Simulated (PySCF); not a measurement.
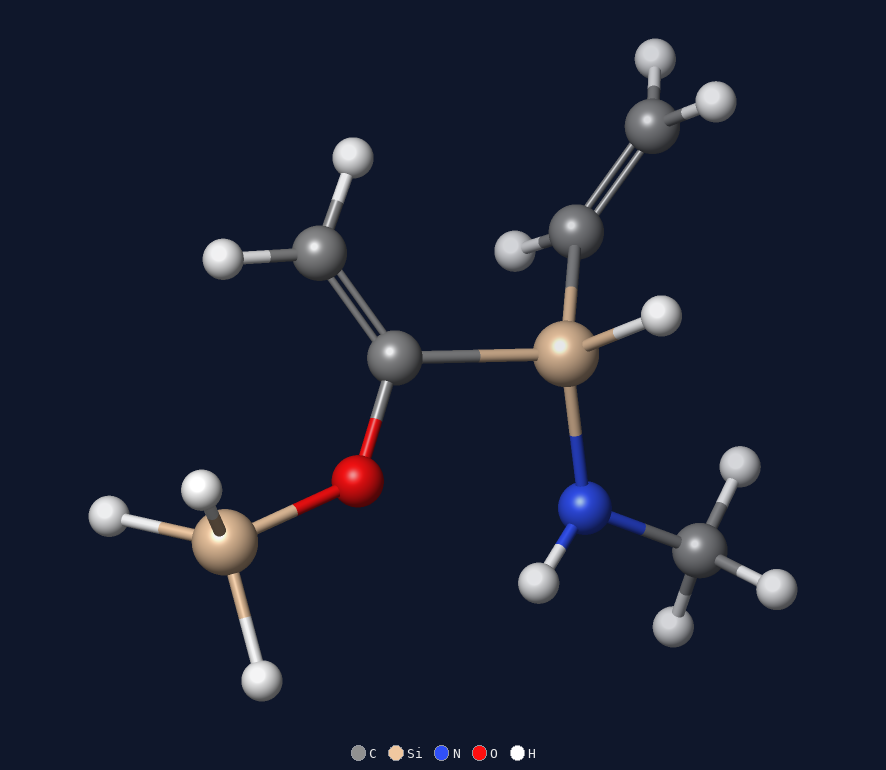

The computed structure is the end point of a GFN2-xTB optimisation. No frequency run is at hand to confirm it as a minimum. Method: PBE0/pcSseg-1, gas phase (PySCF 2.14.0).

> Give the dipole moment at this level.

0.33 D.

> What is the LUMO energy (Kohn–Sham orbital)?

−0.34 eV.

> Estimate the HOMO energy (Kohn–Sham orbital).

−6.54 eV.

The geometry is semi-empirical. Around Si such bond lengths and angles can be off by a tenth of an ångström or more and by several degrees, and values that hang on the shape move with them.

Timing: the PBE0/pcSseg-1 NMR shielding run behind this (22 atoms in its input) took 56 s (wall time) on one thread of Arm Neoverse V1, with a peak memory of 1.1 GiB. The host was shared with other jobs.
